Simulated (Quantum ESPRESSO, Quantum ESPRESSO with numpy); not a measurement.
# MgH2 (invented, CdI2 type): band edges, effective masses and transport, part 6 of 6

Aim: where do the bands of MgH2 (invented, CdI2 type) have their extrema, how heavy are electrons and holes, and what Seebeck coefficient follows?

Quantum ESPRESSO 7.5; DFT LDA, scalar-relativistic, plane waves, GBRV ultrasoft pseudopotentials.

So far. Step 6 (Bands along a path): The path shows an indirect gap of 3.66 eV (valence top between K and Γ, conduction bottom between A and L). The least direct gap is 4.75 eV. Step 9 (Curvature at the band edges): The refined gap is 3.488 eV, 165 meV under the value on the ground-state mesh, which misses an extremum.

## Step 10: Transport from the interpolated bands

Boltzmann transport with one relaxation time: doping only moves the chemical potential, and τ drops out of the Seebeck and Hall coefficients.

This step: DFT LDA, scalar-relativistic, plane waves, GBRV ultrasoft pseudopotentials (Quantum ESPRESSO with numpy post-processing).

Numbers from this step:

* hole density-of-states mass at 300 K: 4.47 m_e, all valleys
* electron density-of-states mass at 300 K: 2 m_e, all valleys; rough where light
* gap used: 3.488 eV

Rigid bands, constant relaxation time; rows that the mesh does not resolve are left out; y agrees with x. Transport, by row, the first 40 of 48 rows:

```tsv
T (K)	doping (cm^-3, + holes)	mu - E_VBM (eV)	S x (uV/K)	S z (uV/K)	sigma/tau x (1/(Ω m s))	sigma/tau z (1/(Ω m s))	kappa_e/tau x (W/(m K s))	kappa_e/tau z (W/(m K s))	S² sigma/tau x (W/(m K² s))	S² sigma/tau z (W/(m K² s))	R_H, B along z (cm³/C)	Lorenz number (1e-8 V²/K²)	conductivity mass (m_e)	minority/majority carriers	mean S with tau ~ 1/DOS (uV/K)
300	-1.00e21	3.656	-57.9	-55.6	5.16e19	3.34e19	3.49e14	2.25e14	1.73e11	1.03e11	-0.00463	2.25	0.619	8.90e-63	-30.6
300	-3.00e20	3.561	-117.2	-113.7	1.74e19	1.17e19	1.07e14	7.10e13	2.39e11	1.51e11	-0.0145	2.05	0.546	1.20e-60	-77.3
300	-1.00e20	3.509	-193.1	-189.3	5.97e18	4.08e18	3.44e13	2.31e13	2.22e11	1.46e11	-0.0426	1.91	0.528	2.60e-59	-147.6
300	-3.00e19	3.47	-289.1	-285	1.81e18	1.25e18	1.01e13	6.81e12	1.51e11	1.01e11	-0.141	1.85	0.522	4.10e-58	-240.1
300	-1.00e19	3.438	-381.4	-377.2	6.04e17	4.18e17	3.33e12	2.25e12	8.79e10	5.95e10	-0.423	1.83	0.52	4.10e-57	-331.1
300	-3.00e18	3.406	-484.3	-480.1	1.81e17	1.26e17	9.97e11	6.74e11	4.25e10	2.90e10	-1.41	1.82	0.519	4.70e-56	-433.5
300	-1.00e18	3.378	-578.7	-574.5	6.05e16	4.20e16	3.32e11	2.25e11	2.03e10	1.38e10	-4.23	1.82	0.519	4.30e-55	-527.8
300	-1.00e17	3.318	-777	-772.8	6.05e15	4.20e15	3.32e10	2.25e10	3.65e9	2.51e9	-42.3	1.82	0.519	4.30e-53	-726.1
300	1.00e17	0.2009	891.6	893.1	1.92e15	4.81e15	1.03e10	2.57e10	1.53e9	3.84e9	24.3	1.78	0.977	4.30e-53	846.2
300	1.00e18	0.1413	693.2	694.7	1.92e16	4.81e16	1.03e11	2.57e11	9.23e9	2.32e10	2.43	1.78	0.977	4.30e-55	647.9
300	3.00e18	0.1128	598.6	600.1	5.76e16	1.44e17	3.08e11	7.72e11	2.07e10	5.20e10	0.809	1.78	0.977	4.70e-56	553.3
300	1.00e19	0.0815	495.1	496.6	1.92e17	4.81e17	1.03e12	2.58e12	4.71e10	1.19e11	0.242	1.78	0.977	4.20e-57	450.1
300	3.00e19	0.0524	401	402.6	5.76e17	1.44e18	3.09e12	7.74e12	9.26e10	2.34e11	0.08	1.79	0.977	4.60e-58	356.8
300	1.00e20	0.0188	299.4	301	1.92e18	4.81e18	1.03e13	2.59e13	1.72e11	4.36e11	0.0233	1.79	0.978	3.70e-59	258
300	3.00e20	-0.0163	210.3	211.6	5.73e18	1.44e19	3.14e13	7.84e13	2.53e11	6.46e11	0.00713	1.82	0.98	3.20e-60	176.4
300	1.00e21	-0.0698	120.4	120.7	1.89e19	4.79e19	1.09e14	2.73e14	2.74e11	6.97e11	0.00168	1.91	0.988	1.20e-61	105.2
600	-1.00e21	3.643	-108.2	-104.7	4.95e19	3.18e19	6.03e14	3.84e14	5.79e11	3.49e11	-0.00471	2.03	0.646	1.70e-31	-72.9
600	-3.00e20	3.531	-189.6	-185.4	1.62e19	1.06e19	1.80e14	1.16e14	5.82e11	3.66e11	-0.0151	1.85	0.59	5.00e-30	-141.9
600	-1.00e20	3.458	-276.7	-272.1	5.53e18	3.68e18	5.94e13	3.86e13	4.24e11	2.72e11	-0.0446	1.78	0.573	6.10e-29	-225.4
600	-3.00e19	3.39	-377.6	-372.9	1.68e18	1.12e18	1.77e13	1.15e13	2.39e11	1.56e11	-0.148	1.75	0.568	7.60e-28	-325
600	-1.00e19	3.332	-471.5	-466.7	5.60e17	3.74e17	5.89e12	3.84e12	1.24e11	8.15e10	-0.443	1.74	0.566	7.10e-27	-418.4
600	-3.00e18	3.269	-574.9	-570.2	1.68e17	1.12e17	1.77e12	1.15e12	5.56e10	3.65e10	-1.48	1.74	0.565	8.00e-26	-521.7
600	-1.00e18	3.212	-669.5	-664.8	5.60e16	3.75e16	5.89e11	3.84e11	2.51e10	1.66e10	-4.43	1.74	0.565	7.20e-25	-616.3
600	-1.00e17	3.093	-867.9	-863.1	5.60e15	3.75e15	5.89e10	3.84e10	4.22e9	2.79e9	-44.3	1.74	0.565	7.20e-23	-814.6
600	1.00e17	0.4566	969.3	968.5	1.88e15	4.73e15	1.82e10	4.43e10	1.77e9	4.44e9	18.2	1.58	0.996	7.20e-23	942.9
600	1.00e18	0.3376	770.9	770.1	1.88e16	4.73e16	1.82e11	4.43e11	1.12e10	2.81e10	1.82	1.58	0.996	7.20e-25	744.5
600	3.00e18	0.2807	676.2	675.4	5.64e16	1.42e17	5.46e11	1.33e12	2.58e10	6.47e10	0.607	1.58	0.996	8.00e-26	649.9
600	1.00e19	0.2183	572.5	571.7	1.88e17	4.73e17	1.82e12	4.44e12	6.16e10	1.55e11	0.182	1.59	0.996	7.20e-27	546.3
600	3.00e19	0.161	478	477.1	5.64e17	1.42e18	5.47e12	1.33e13	1.29e11	3.23e11	0.0604	1.59	0.996	7.90e-28	452
600	1.00e20	0.0969	374.7	373.8	1.88e18	4.73e18	1.83e13	4.46e13	2.64e11	6.60e11	0.0179	1.6	0.997	6.90e-29	349.7
600	3.00e20	0.0348	281.3	280.2	5.62e18	1.42e19	5.56e13	1.35e14	4.45e11	1.11e12	0.00579	1.62	0.999	6.90e-30	258.7
600	1.00e21	-0.046	181.6	179.7	1.86e19	4.68e19	1.94e14	4.71e14	6.13e11	1.51e12	0.0016	1.7	1.01	4.30e-31	164.7
900	-1.00e21	3.62	-147.4	-143	4.76e19	3.03e19	8.25e14	5.13e14	1.03e12	6.20e11	-0.00479	1.92	0.673	6.50e-21	-108.7
900	-3.00e20	3.485	-237.6	-232.8	1.52e19	9.82e18	2.45e14	1.54e14	8.56e11	5.32e11	-0.0155	1.78	0.632	1.20e-19	-190.1
900	-1.00e20	3.387	-327.9	-323	5.16e18	3.36e18	8.11e13	5.13e13	5.54e11	3.50e11	-0.0462	1.74	0.618	1.30e-18	-277.7
900	-3.00e19	3.289	-430.1	-425.1	1.56e18	1.02e18	2.43e13	1.54e13	2.88e11	1.84e11	-0.153	1.72	0.614	1.50e-17	-378.9
900	-1.00e19	3.203	-524.3	-519.3	5.20e17	3.40e17	8.09e12	5.12e12	1.43e11	9.17e10	-0.46	1.71	0.612	1.40e-16	-472.9
900	-3.00e18	3.109	-627.9	-622.9	1.56e17	1.02e17	2.43e12	1.54e12	6.16e10	3.96e10	-1.53	1.71	0.612	1.60e-15	-576.3
900	-1.00e18	3.024	-722.6	-717.5	5.21e16	3.40e16	8.09e11	5.12e11	2.72e10	1.75e10	-4.6	1.71	0.612	1.40e-14	-670.9
900	-1.00e17	2.845	-921	-915.9	5.21e15	3.40e15	8.09e10	5.12e10	4.42e9	2.86e9	-46	1.71	0.612	1.40e-12	-869.3
```

Mean of the diagonal. Table of Seebeck coefficient by p-type doping:

```tsv
p-type doping (cm^-3)	300 K (μV/K)	600 K (μV/K)	900 K (μV/K)
1.0e17	892	969	1010
1.0e18	694	771	811
3.0e18	599	676	717
1.0e19	496	572	613
3.0e19	402	478	518
1.0e20	300	374	415
3.0e20	211	281	320
1.0e21	120	181	219
```

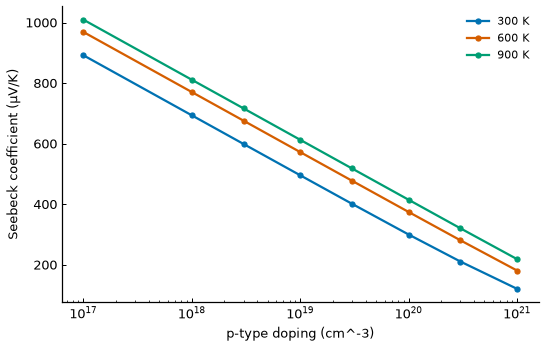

Seebeck coefficient against p-type doping.

Table of density of states by energy, zero at the valence-band maximum; read off at these points:

```tsv
energy (eV)	density of states (states/eV/cell)
-1.500	0.463
-1.250	0.624
-1.000	2.51
-0.750	1.30
-0.500	1.00
-0.250	0.79
0.000	0.126
0.250	0
0.500	0
0.750	0
1.000	0
1.250	0
1.500	0
1.750	0
2.000	0
2.250	0
2.500	0
2.750	0
3.000	0
3.250	0
3.500	0.059
3.750	0.386
4.000	0.494
4.250	0.736
4.500	1.24
4.700	1.35
4.750	1.22
```

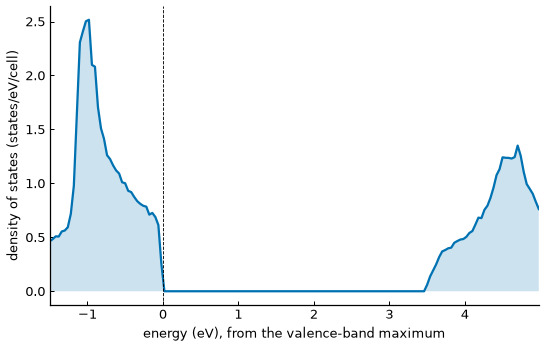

Density of states, plotted against energy.

Settings: bands on 18×18×10 points, 1870 star functions (5 a point), sums on 96×96×55; no shift of the gap.

The thermal density-of-states mass of electrons, 2 mₑ, agrees with 2.0 mₑ from the curvature and the valley count.

## Step 11: Summary of results

```
gap                                                      : 3.488 eV, indirect
valence-band maximum                                     : Γ–K at 0.55
conduction-band minimum                                  : k = (0, 0.45, -0.39)
electron masses (mₑ)                                     : 0.271, 0.735, 1.06
electron valleys                                         : 6
hole masses (mₑ)                                         : 0.588, 0.868, 3.41
hole valleys                                             : 6
Seebeck coefficient at 300 K, n-type 1e19 cm⁻³ (x, y, z) : -381, -381, -377 µV/K
Seebeck coefficient at 300 K, p-type 1e19 cm⁻³ (x, y, z) : 495, 495, 497 µV/K
```

In words: MgH2 (invented, CdI2 type) has an indirect gap of 3.49 eV at this level, from Γ–K at 0.55 to k = (0, 0.45, -0.39), with conductivity masses of 0.50 mₑ (from the curvature) for electrons and 0.95 mₑ for holes. The conduction valley is strongly anisotropic: its heaviest mass is 3.9 times its lightest. At 1e20 cm⁻³ and 300 K the power factor over τ is larger for holes, by a factor of 1.3; equal relaxation times are assumed, which favours heavy bands. Between 1e17 and 1e18 cm⁻³ the Seebeck coefficient of holes falls by 198 µV/K, the (k/e) ln 10 = 198 µV/K a decade of a non-degenerate gas. Semilocal functionals usually give gaps that are too small, and light masses that are too light along with them. The structure was built on a prototype and is not known to exist; its stability against other structures was not tested.

Measured cost of this study's runs, whether or not they are used above (Quantum ESPRESSO's pw.x, LDA, MgH2, 3 atoms, cutoff 45 Ry), all on 4 MPI ranks of Intel Xeon Platinum 8488C (Sapphire Rapids), shared host:

| run | k-mesh | dense mesh | runs | wall time |
| --- | --- | --- | --- | --- |
| SCF | 9×9×4 | – | 2 | 3.4 to 3.8 s each |
| cell relaxation | 9×9×4 | – | 1 | 34 s |
| states at fixed density | 18×18×10 | 18×18×10 | 1 | 9.5 s |
| bands at fixed density | – | – | 4 | 2.8 to 5.1 s each |

Each time is that of one step. Some steps read the files of earlier runs, which need not all be listed here.

[Launcher and loader lines and one remark on files are left out of these logs.]

[Logs are printed without paths, hosts, clocks, repeated set-up lines and the standing remarks that a program may print on its own settings, such as how far it seeks lower states.]

[Hosts, paths, dates, database ids (printed as entryN), source tags and the programs' standing remarks are cut or masked in the printed files.]
